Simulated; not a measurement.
# F on the Pd(111) surface

F atoms on one face of a Pd(111) slab of four planes, one for every four atoms of the outermost plane. The atoms were relaxed with PBE. Deeper planes are drawn paler.

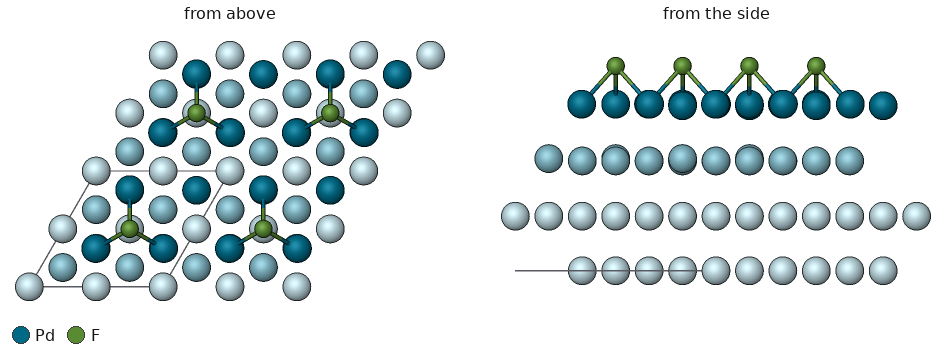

Each F sits in a hollow between three atoms, 1.59 Å above the outermost plane of Pd, with F–Pd distances of 2.25 Å. No atom of the second plane lies below it, which makes it the fcc hollow. Whether another site would be lower in energy isn't told by this run.

Measured cost: 2.6 min on 4 threads of Arm Neoverse V2, shared host (relaxation of atoms and DOS, PBE, Pd16F, 17 atoms, k-mesh 6×6×1, cutoff 420 eV).
